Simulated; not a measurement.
# CsZn: a trial structure relaxed

Where does CsZn go from the start given, litharge type (P4/nmm, No. 129)?

Program: an electronic-structure code. Level of theory: DFT PBE, scalar-relativistic, plane waves, PAW. These are calculated values, not measurements.

**1. The structure to begin with**

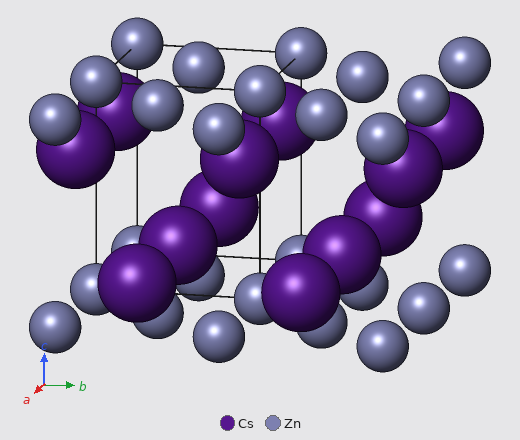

Start, viewed slightly off an axis; caesium purple, zinc blue. 2×2×1 cells are drawn. Atoms on the faces are drawn again on the opposite ones.

As a file:

```xyz
4
Lattice="4.6131 0.0000 0.0000 0.0000 4.6131 0.0000 0.0000 0.0000 5.8291" Properties=species:S:1:pos:R:3 pbc="T T T"
Cs    0.0000    2.3066    1.3704
Cs    2.3066    0.0000    4.4586
Zn    0.0000    0.0000    0.0000
Zn    2.3066    2.3066    0.0000
```

This is candidate A: litharge type (P4/nmm, No. 129).

**2. A first look at the start (candidate A)**

The input, input.yaml:

```yaml
crystal:
  lattice:
    - [4.6131047829, 0.0, 0.0]
    - [0.0, 4.6131047829, 0.0]
    - [0.0, 0.0, 5.8290590328]
  atoms:
    - { symbol: Cs, position: [0.0, 0.5, 0.2351] }
    - { symbol: Cs, position: [0.5, 0.0, 0.7649] }
    - { symbol: Zn, position: [0.0, 0.0, 0.0] }
    - { symbol: Zn, position: [0.5, 0.5, 0.0] }
basis:
  ecutwfc: 420
kpoints:
  mp_grid: { grid: [4, 4, 4] }
hamiltonian:
  xc: pbe
scf:
  occupations: { method: gaussian, width: 0.1 }
  lower_state_search: "off"
output:
  forces: true
  stress: true
  eigenvalues: true
```

Launch:

```console
> dft run input.yaml --threads 1 --pin off --max-ram 2560MiB --backend cpu --events-out ev --progress --plain --runs-dir out
```

Standard output, shortened:

```text
Warning: RAYON_NUM_THREADS=1 ignored (pool sized by the plan → 1); use --threads N
[...]
Pseudopotentials: kind: paw
Pseudopotential: Cs, paw, valence charge 9, recommended cutoff 420 eV (normal), Cs.paw
Pseudopotential: Zn, paw, valence charge 12, recommended cutoff 420 eV (normal), Zn.paw
Functional definition: PBE
[...]
Crystal: 4 atoms, lattice volume = 124.047 Å³
Basis set: ecut = 420 eV, 2411 PW (Γ), exchange–correlation on 64×64×80 points (8 copies of the dense FFT grid, shifted against one another)
Bands: 26, of which v1, the nominal top of the filled ones, is band 21 counted from 1 (20 counted from 0)
Symmetry: 16 space group operations
Space group: P4/nmm (ITA 129), of the structure as read, at distance tolerance 5.0e-5 Å
k-points: 18 of 64
[...]
SCF iter   1: F=—  HF=-17972.212981 eV  |F-HF|=—  |Δ(HF+E_count)|=         —  Δρ=8.95e-3  dr2=8.07e-2  ethr=1.77e-3  ⟨swp⟩=7.4  Hψ=2480  notcnv=0
[...]
SCF iter   8: F=-17972.200584 eV  HF=-17972.200584 eV  |F-HF|=3.84e-9  |Δ(HF+E_count)|=   4.60e-8  Δρ=2.43e-6  dr2=1.52e-8  ethr=2.38e-10  ⟨swp⟩=6.7  Hψ=1883  notcnv=0
[...]
SCF converged after 8 iterations
Free energy (F): -17972.200584 eV
[...]
E sigma→0 (E₀):  -17972.193551 eV
Entropy (-TS):   -0.014066 eV (-3.517 meV/atom)
Fermi energy:    8.202544 eV
[...]
--- Forces (eV/Å), atoms counted from 1 ---
  atom   1  Cs    -0.00000000     0.00000000     5.33731896
  atom   2  Cs     0.00000000     0.00000000    -5.33731896
  atom   3  Zn    -0.00000000     0.00000000     0.00000000
  atom   4  Zn     0.00000000     0.00000000     0.00000000
[...]
--- Stress (GPa, compression-positive) ---
       24.417301      -0.000000      -0.000000
       -0.000000      24.417301      -0.000000
       -0.000000      -0.000000      18.475189
  P = ⅓ Tr σ = 22.4366 GPa (224.366 kbar)
--- Band table (eV; the first three rows and the last of 18) ---
  k-point 0: bands = ["-14.8733", "-14.6519", "-2.8096", "-2.3330", "-2.3330", "-2.0673", "-2.0673", "-1.9297", "-0.2308", "0.1056", "0.1802", "0.2519", "0.3046", "0.3418", "0.3418", "0.7741", "0.7741", "0.7872", "4.1634", "5.1845", "6.9103", "9.0014", "9.0014", "9.2843", "11.2736", "12.3275"]
[...]
```

Wall time 4.8 s (1 thread of Arm Neoverse V1, shared host); peak memory 0.37 GiB.

Read-out: pressure 22.4 GPa, largest force 5.34 eV/Å, gap on this mesh none (metal). Stress or forces are large, so a loose relaxation on a coarse mesh comes first.

**3. A loose first relaxation (candidate A)**

input.yaml, as its differences from that of step 2:

```diff
@@ -23 +23,6 @@
   eigenvalues: true
+relax:
+  adjacent_minimum: "off"
+  f_tol: 0.04
+  max_steps: 70
+  cell: { stress_tol: 0.4 }
```

Launch:

```console
> dft run input.yaml --threads 1 --pin off --max-ram 2560MiB --backend cpu --events-out ev --progress --plain --runs-dir out
```

Standard output:

```text
Warning: RAYON_NUM_THREADS=1 ignored (pool sized by the plan → 1); use --threads N
Engine: dft, aarch64-unknown-linux-gnu
[... 4 set-up lines as earlier in the session ...]
  parameter kappa = 0.804
  parameter beta = 0.06672455060314922
  exchange = pbe_x(kappa = kappa, mu = beta*pi^2/3)
  correlation = pbe_c(beta = beta)
Crystal: 4 atoms, lattice volume = 124.047 Å³
Basis set: ecut = 420 eV, 2411 PW (Γ), exchange–correlation on 64×64×80 points (8 copies of the dense FFT grid, shifted against one another)
Bands: 26, of which v1, the nominal top of the filled ones, is band 21 counted from 1 (20 counted from 0)
[... 2 set-up lines as earlier in the session ...]
k-points: 18 of 64
Non-local potential: Cs, projectors of the file, l = 0: 3, l = 1: 2, l = 2: 2, l = 3: 2
Non-local potential: Zn, projectors of the file, l = 0: 2, l = 1: 2, l = 2: 3, l = 3: 1
PAW form: soft (Blöchl's): semilocal exchange-correlation on the pseudo side does not see the compensation charge
PAW one-centre angular grid: Cs, 194 points (default); XC on 64 Gauss nodes
PAW one-centre angular grid: Zn, 590 points (default); XC on 64 Gauss nodes
Initial density: superposition of atomic densities (neutral atoms: chi_scale 0, normalization atom), corrected by the library's trained network
Initial wavefunctions: pseudopotential atomic-orbital guess
Functional: x = pbe(κ = 0.804, μ = 0.2195149727645171), c = pbe(β = 0.06672455060314922)
SCF iter   1: F=—  HF=-17972.212981 eV  |F-HF|=—  |Δ(HF+E_count)|=         —  Δρ=8.95e-3  dr2=8.07e-2  ethr=1.77e-3  ⟨swp⟩=7.4  Hψ=2480  notcnv=0
preconditioner: auto → LDOS  [insulator: Δε(μ)=0.283 eV  Ē_g=9.277 eV  σ=0.100 eV  W_gap=0.82  n_scr=28 (ndim 8)  ℏωp=20.6 eV  f_vac=0.014  D(μ)=2.85/eV (n_scr^D=18)  ε∞_Penn≈5.9  β→1.0]
SCF iter   2: F=—  HF=-17972.241902 eV  |F-HF|=—  |Δ(HF+E_count)|=   2.89e-2  Δρ=1.13e-2  dr2=8.94e-2  ethr=1.92e-4  ⟨swp⟩=2.0  Hψ=1028  notcnv=0  defer=10
SCF iter   3: F=—  HF=-17972.199644 eV  |F-HF|=—  |Δ(HF+E_count)|=   4.23e-2  Δρ=1.14e-3  dr2=2.60e-3  ethr=1.92e-4  ⟨swp⟩=2.0  Hψ=791  notcnv=0  defer=10
SCF iter   4: F=—  HF=-17972.200364 eV  |F-HF|=—  |Δ(HF+E_count)|=   7.20e-4  Δρ=5.07e-4  dr2=4.02e-4  ethr=6.19e-6  ⟨swp⟩=2.7  Hψ=934  notcnv=0  defer=9
SCF iter   5: F=—  HF=-17972.200564 eV  |F-HF|=—  |Δ(HF+E_count)|=   2.00e-4  Δρ=1.07e-4  dr2=2.33e-5  ethr=9.58e-7  ⟨swp⟩=2.3  Hψ=774  notcnv=0  defer=9
SCF iter   6: F=—  HF=-17972.200581 eV  |F-HF|=—  |Δ(HF+E_count)|=   1.71e-5  Δρ=3.99e-5  dr2=2.17e-6  ethr=5.55e-8  ⟨swp⟩=2.0  Hψ=799  notcnv=0  defer=9
SCF iter   7: F=—  HF=-17972.200584 eV  |F-HF|=—  |Δ(HF+E_count)|=   3.07e-6  Δρ=7.78e-6  dr2=1.61e-7  ethr=5.16e-9  ⟨swp⟩=2.0  Hψ=802  notcnv=0  defer=9
SCF iter   8: F=-17972.200584 eV  HF=-17972.200584 eV  |F-HF|=3.83e-9  |Δ(HF+E_count)|=   4.60e-8  Δρ=2.43e-6  dr2=1.52e-8  ethr=2.38e-10  ⟨swp⟩=6.7  Hψ=1883  notcnv=0
SCF 1 converged in 8 iterations: F = -17972.200584 eV  dr2 = 1.52e-8
relax step   1: F+E_penalty+E_count = -17972.20058399 eV  Δ(F+E_penalty+E_count) = +0.000e0 eV  max|allowed force component| = 5.337e0 eV/Å  Δτ_max = 0.0000 Å  P = +22.437 GPa  Ω = 124.047 Å³  (8 SCF iters, dr2 threshold 1.00e-7 eV, accepted)
[... from here on, the SCF cycles and remarks between the steps are left out ...]
relax step   2: F+E_penalty+E_count = -17975.04175587 eV  Δ(F+E_penalty+E_count) = -2.841e0 eV  max|allowed force component| = 3.713e0 eV/Å  Δτ_max = 0.1950 Å  P = +13.323 GPa  Ω = 133.532 Å³  energy of the carried Pulay correction = -1.391e-3 eV  (7 SCF iters, dr2 threshold 4.00e-7 eV, accepted)
relax step   3: F+E_penalty+E_count = -17976.70292402 eV  Δ(F+E_penalty+E_count) = -1.661e0 eV  max|allowed force component| = 2.167e0 eV/Å  Δτ_max = 0.1948 Å  P = +7.660 GPa  Ω = 140.635 Å³  energy of the carried Pulay correction = -2.367e-3 eV  (7 SCF iters, dr2 threshold 4.00e-7 eV, accepted)
relax step   4: F+E_penalty+E_count = -17977.66694017 eV  Δ(F+E_penalty+E_count) = -9.640e-1 eV  max|allowed force component| = 8.334e-1 eV/Å  Δτ_max = 0.1947 Å  P = +3.658 GPa  Ω = 149.554 Å³  energy of the carried Pulay correction = -3.522e-3 eV  (8 SCF iters, dr2 threshold 4.00e-7 eV, accepted)
relax step   5: F+E_penalty+E_count = -17978.02607672 eV  Δ(F+E_penalty+E_count) = -3.591e-1 eV  max|allowed force component| = 3.131e-1 eV/Å  Δτ_max = 0.0280 Å  P = +1.360 GPa  Ω = 171.161 Å³  energy of the carried Pulay correction = -6.035e-3 eV  (8 SCF iters, dr2 threshold 4.00e-7 eV, accepted)
relax step   6: F+E_penalty+E_count = -17978.10146104 eV  Δ(F+E_penalty+E_count) = -7.538e-2 eV  max|allowed force component| = 9.355e-2 eV/Å  Δτ_max = 0.0182 Å  P = -0.017 GPa  Ω = 187.925 Å³  energy of the carried Pulay correction = -7.751e-3 eV  (8 SCF iters, dr2 threshold 4.00e-7 eV, accepted)
relax step   7: F+E_penalty+E_count = -17978.10814423 eV  Δ(F+E_penalty+E_count) = -6.683e-3 eV  max|allowed force component| = 4.749e-2 eV/Å  Δτ_max = 0.0333 Å  P = -0.006 GPa  Ω = 186.662 Å³  energy of the carried Pulay correction = -7.628e-3 eV  (6 SCF iters, dr2 threshold 4.00e-7 eV, accepted)
relax step   8: F+E_penalty+E_count = -17978.12159830 eV  Δ(F+E_penalty+E_count) = -1.345e-2 eV  max|allowed force component| = 4.672e-2 eV/Å  Δτ_max = 0.0719 Å  P = -0.007 GPa  Ω = 185.146 Å³  energy of the carried Pulay correction = -7.479e-3 eV  (7 SCF iters, dr2 threshold 1.41e-7 eV, accepted)
relax step   9: F+E_penalty+E_count = -17978.13003538 eV  Δ(F+E_penalty+E_count) = -8.437e-3 eV  max|allowed force component| = 4.127e-2 eV/Å  Δτ_max = 0.0778 Å  P = -0.012 GPa  Ω = 182.543 Å³  energy of the carried Pulay correction = -7.220e-3 eV  (7 SCF iters, dr2 threshold 1.36e-7 eV, accepted)
relax step  10: F+E_penalty+E_count = -17978.14204007 eV  Δ(F+E_penalty+E_count) = -1.200e-2 eV  max|allowed force component| = 6.066e-2 eV/Å  Δτ_max = 0.1049 Å  P = +0.022 GPa  Ω = 178.412 Å³  energy of the carried Pulay correction = -6.800e-3 eV  (7 SCF iters, dr2 threshold 1.06e-7 eV, accepted)
relax step  11: F+E_penalty+E_count = -17978.16122359 eV  Δ(F+E_penalty+E_count) = -1.918e-2 eV  max|allowed force component| = 1.044e-1 eV/Å  Δτ_max = 0.1092 Å  P = -0.008 GPa  Ω = 174.223 Å³  energy of the carried Pulay correction = -6.362e-3 eV  (7 SCF iters, dr2 threshold 2.30e-7 eV, accepted)
relax step  12: F+E_penalty+E_count = -17978.18272860 eV  Δ(F+E_penalty+E_count) = -2.151e-2 eV  max|allowed force component| = 1.389e-1 eV/Å  Δτ_max = 0.1239 Å  P = -0.035 GPa  Ω = 168.838 Å³  energy of the carried Pulay correction = -5.782e-3 eV  (6 SCF iters, dr2 threshold 4.00e-7 eV, accepted)
relax step  13: F+E_penalty+E_count = -17978.22291068 eV  Δ(F+E_penalty+E_count) = -4.018e-2 eV  max|allowed force component| = 1.201e-1 eV/Å  Δτ_max = 0.1925 Å  P = +0.129 GPa  Ω = 160.469 Å³  energy of the carried Pulay correction = -4.838e-3 eV  (7 SCF iters, dr2 threshold 4.00e-7 eV, accepted)
relax step  14: F+E_penalty+E_count = -17978.23579906 eV  Δ(F+E_penalty+E_count) = -1.289e-2 eV  max|allowed force component| = 2.219e-3 eV/Å  Δτ_max = 0.1969 Å  P = +0.049 GPa  Ω = 157.823 Å³  energy of the carried Pulay correction = -4.528e-3 eV  (6 SCF iters, dr2 threshold 4.00e-7 eV, accepted)
relax step  15: F+E_penalty+E_count = -17978.23824304 eV  Δ(F+E_penalty+E_count) = -2.444e-3 eV  max|allowed force component| = 8.973e-3 eV/Å  Δτ_max = 0.0243 Å  P = -0.224 GPa  Ω = 164.280 Å³  energy of the carried Pulay correction = -5.275e-3 eV  (6 SCF iters, dr2 threshold 4.00e-7 eV, accepted)
relax step  16: F+E_penalty+E_count = -17978.23445780 eV  Δ(F+E_penalty+E_count) = +3.785e-3 eV  max|allowed force component| = 7.248e-2 eV/Å  Δτ_max = 0.1501 Å  P = +0.125 GPa  Ω = 160.323 Å³  energy of the carried Pulay correction = -4.821e-3 eV  (8 SCF iters, rejected (line search))
relax step  17: F+E_penalty+E_count = -17978.24292157 eV  Δ(F+E_penalty+E_count) = -4.679e-3 eV  max|allowed force component| = 1.247e-2 eV/Å  Δτ_max = 0.0004 Å  P = +0.080 GPa  Ω = 160.005 Å³  energy of the carried Pulay correction = -4.784e-3 eV  (7 SCF iters, accepted)
relax step  18: F+E_penalty+E_count = -17978.36866677 eV  Δ(F+E_penalty+E_count) = -1.257e-1 eV  max|allowed force component| = 1.245e-2 eV/Å  Δτ_max = 0.0000 Å  P = +1.245 GPa  Ω = 160.005 Å³  stress off target by 1.82e0 GPa  SCF on the basis re-selected at this cell (its energy is not comparable with the rows above)  (10 SCF iters)
relax step  19: F+E_penalty+E_count = -17978.43646274 eV  Δ(F+E_penalty+E_count) = -6.780e-2 eV  max|allowed force component| = 6.252e-3 eV/Å  Δτ_max = 0.0111 Å  P = +1.050 GPa  Ω = 164.444 Å³  energy of the carried Pulay correction = -3.979e-4 eV  (6 SCF iters, dr2 threshold 4.00e-7 eV, accepted)
relax step  20: F+E_penalty+E_count = -17978.51728933 eV  Δ(F+E_penalty+E_count) = -8.083e-2 eV  max|allowed force component| = 4.325e-3 eV/Å  Δτ_max = 0.0023 Å  P = +0.680 GPa  Ω = 173.233 Å³  energy of the carried Pulay correction = -1.364e-3 eV  (7 SCF iters, dr2 threshold 4.00e-7 eV, accepted)
relax step  21: F+E_penalty+E_count = -17978.59295895 eV  Δ(F+E_penalty+E_count) = -7.567e-2 eV  max|allowed force component| = 1.289e-3 eV/Å  Δτ_max = 0.0057 Å  P = +0.358 GPa  Ω = 181.614 Å³  energy of the carried Pulay correction = -2.551e-3 eV  (7 SCF iters, dr2 threshold 4.00e-7 eV, accepted)
relax step  22: F+E_penalty+E_count = -17978.63477915 eV  Δ(F+E_penalty+E_count) = -4.182e-2 eV  max|allowed force component| = 1.279e-3 eV/Å  Δτ_max = 0.0054 Å  P = +0.068 GPa  Ω = 187.219 Å³  energy of the carried Pulay correction = -3.503e-3 eV  (6 SCF iters, dr2 threshold 4.00e-7 eV, accepted)
relax step  23: F+E_penalty+E_count = -17978.63777740 eV  Δ(F+E_penalty+E_count) = -2.998e-3 eV  max|allowed force component| = 1.341e-3 eV/Å  Δτ_max = 0.0002 Å  P = -0.031 GPa  Ω = 187.568 Å³  energy of the carried Pulay correction = -3.570e-3 eV  (8 SCF iters, accepted)
relax step  24: F+E_penalty+E_count = -17978.65993918 eV  Δ(F+E_penalty+E_count) = -2.216e-2 eV  max|allowed force component| = 1.340e-3 eV/Å  Δτ_max = 0.0000 Å  P = +0.180 GPa  Ω = 187.568 Å³  stress off target by 2.29e-1 GPa  SCF on the basis re-selected at this cell (its energy is not comparable with the rows above)  (8 SCF iters)
basis re-selected at this cell: Δ(F+E_penalty+E_count) = -2.216e-2 eV, ΔP = +0.211 GPa vs the last step (what re-selecting the basis moved, of the pressure what is left beyond the Pulay correction that the steps carried, after the strain that the cell walked since its last selection, with what the two solves' SCF thresholds leave and, on support functions, any second-order correction that the steps lacked; it is no measure of the basis error at this ecutwfc). The dense FFT grid was sized anew with the basis: this SCF ran on 45×45×32 points, the steps before it on 40×40×36, so part of this shift can come from that change (see relax.cell in the input reference). This SCF's stress stands 2.29e-1 GPa from its target on what of the cell is left free (relax.cell.stress_tol is 4.00e-1 GPa) and its largest allowed force component is 1.34e-3 eV/Å (relax.f_tol is 4.00e-2 eV/Å): within both
SCF converged after 8 iterations
Free energy (F): -17978.659939 eV
Harris-Foulkes:  -17978.659939 eV  (|F-HF|=3.64e-11)
Internal energy: -17978.641542 eV  (E = F + TS)
E sigma→0 (E₀):  -17978.650740 eV
Entropy (-TS):   -0.018397 eV (-4.599 meV/atom)
Fermi energy:    4.892369 eV
--- Per-component energies (eV) ---
  E_band       = -168.843492
  E_kinetic    = 542.855960
  E_local      = -4842.208302  (includes V_loc(G=0)·N_el)
  E_nonlocal   = 1284.165561
  E_hartree    = 2012.894238
  E_xc         = -619.205847
  E_vxc        = -351.110541  (∫ρ·V_xc dr)
  E_paw        = -13784.840632  (= ΣΔE_a)
  E_vpaw       = -828.334168  (= ΣTr[D̂ρ^β])
  E_aug_tail   = -0.000728  (compensation charges beyond the density's cutoff)
  E_ewald      = -2572.301792
  E_smearing   = -0.018397  (= −TS)
  E_closure    = 0.000000  (closes the sum)
  Σ components = -17978.659939   (vs F -17978.659939, Δ=0.00e0)
--- Forces (eV/Å), atoms counted from 1 ---
  atom   1  Cs     0.00000000    -0.00000000     0.00133959
  atom   2  Cs    -0.00000000     0.00000000    -0.00133959
  atom   3  Zn     0.00000000    -0.00000000    -0.00000000
  atom   4  Zn    -0.00000000     0.00000000     0.00000000
  max |Σ_I F_I| component: 2.17e-19 eV/Å
--- Stress (GPa, compression-positive) ---
        0.228570       0.000000      -0.000000
        0.000000       0.228570      -0.000000
       -0.000000      -0.000000       0.082438
  P = ⅓ Tr σ = 0.1799 GPa (1.799 kbar)
--- Band table (eV; the first three rows and the last of 18) ---
  k-point 0: bands = ["-18.2301", "-18.1832", "-5.2761", "-5.2761", "-4.9178", "-4.9178", "-4.9012", "-4.8169", "-2.4936", "-2.4852", "-2.4816", "-2.4794", "-2.4768", "-2.4768", "-2.4670", "-2.4670", "-2.4621", "-2.4403", "0.1927", "1.3004", "5.6034", "5.6034", "6.5253", "6.5492", "6.6530", "7.8116"]
[... 3 lines left out ...]
--- Relaxed structure (22 steps of the walk, 21 accepted, 2 SCFs on fresh bases) ---
  F+E_penalty+E_count = -17978.65993918 eV   max|allowed force component| = 1.340e-3 eV/Å   (the final SCF, on the basis selected at the relaxed cell)
  cell:  # Å, volume = 187.5682 Å³
    - [6.443341106570052, 1.9053097332258113e-33, -1.461758830115612e-35]
    - [9.743662120024766e-33, 6.443341106570052, 7.264950188048747e-34]
    - [2.844556644926736e-33, 9.179896297492274e-34, 4.517902738909652]
  atoms:
    - { symbol: Cs, position: [-1.5561106128680813e-34, 0.5, 0.49947613407354646] }
    - { symbol: Cs, position: [0.5, 5.9117384543632513e-36, 0.5005238659264534] }
    - { symbol: Zn, position: [3.5137130284690546e-34, 5.096326253761443e-36, 9.358100766561333e-19] }
    - { symbol: Zn, position: [0.5, 0.5, 9.358100766561333e-19] }
```

Run time: 2.3 min. Hardware: 1 thread of Arm Neoverse V1, shared host; peak memory 0.43 GiB.

Relaxation path:

| step | E - E(step 1) (eV/cell) | largest force component (eV/Å) | pressure (GPa) | volume (Å³) |
| --- | --- | --- | --- | --- |
| 1 | 0.0000 | 5.3373 | 22.44 | 124.05 |
| 2 | -2.8412 | 3.7129 | 13.32 | 133.53 |
| 3 | -4.5023 | 2.1668 | 7.66 | 140.64 |
| 4 | -5.4664 | 0.8334 | 3.66 | 149.55 |
| 5 | -5.8255 | 0.3131 | 1.36 | 171.16 |
| 6 | -5.9009 | 0.0935 | -0.02 | 187.92 |
| 7 | -5.9076 | 0.0475 | -0.01 | 186.66 |
| 8 | -5.9210 | 0.0467 | -0.01 | 185.15 |
| 9 | -5.9295 | 0.0413 | -0.01 | 182.54 |
| 10 | -5.9415 | 0.0607 | 0.02 | 178.41 |
| 11 | -5.9606 | 0.1044 | -0.01 | 174.22 |
| 12 | -5.9821 | 0.1389 | -0.04 | 168.84 |
| 13 | -6.0223 | 0.1201 | 0.13 | 160.47 |
| 14 | -6.0352 | 0.0022 | 0.05 | 157.82 |
| 15 | -6.0377 | 0.0090 | -0.22 | 164.28 |
| 16 | -6.0339 | 0.0725 | 0.13 | 160.32 |
| 17 | -6.0423 | 0.0125 | 0.08 | 160.00 |
| 18 | -6.1681 | 0.0125 | 1.25 | 160.00 |
| 19 | -6.2359 | 0.0063 | 1.05 | 164.44 |
| 20 | -6.3167 | 0.0043 | 0.68 | 173.23 |
| 21 | -6.3924 | 0.0013 | 0.36 | 181.61 |
| 22 | -6.4342 | 0.0013 | 0.07 | 187.22 |
| 23 | -6.4372 | 0.0013 | -0.03 | 187.57 |
| 24 | -6.4594 | 0.0013 | 0.18 | 187.57 |

Step 1 is the start. Steps 18, 24 each repeat the geometry before them on a plane-wave basis chosen anew, so the energy can jump there without any move. Step 16 was tried and not accepted.

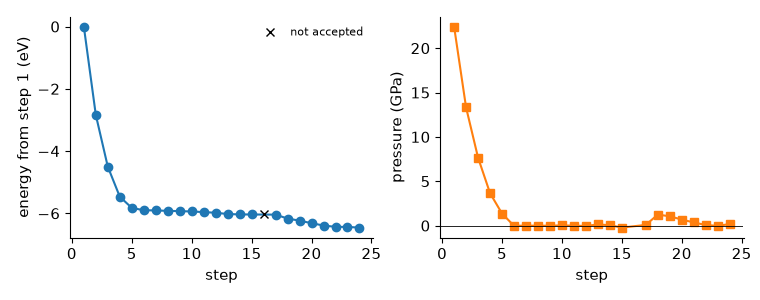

Energy and pressure along the relaxation.

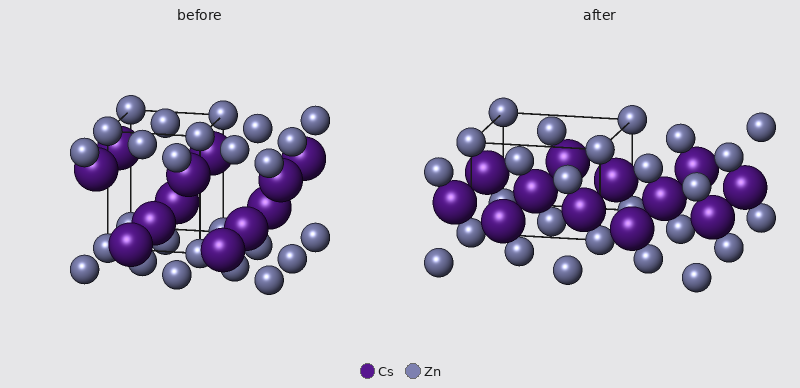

Before and after, at one scale.

|  | before | after | change |
| --- | --- | --- | --- |
| a (Å) | 4.613 | 6.443 | +39.7 % |
| b (Å) | 4.613 | 6.443 | +39.7 % |
| c (Å) | 5.829 | 4.518 | -22.5 % |
| volume (Å³/atom) | 31.01 | 46.89 | +51.2 % |
| shortest distance (Å) | 2.683 | 3.933 | +46.6 % |
| space group (0.01 Å) | P4/nmm | P4/mmm | changed |

Forces and stress were held to the start's 16 operations: a distortion of lower symmetry was not tested.

(Continued in part 2 of 2.)
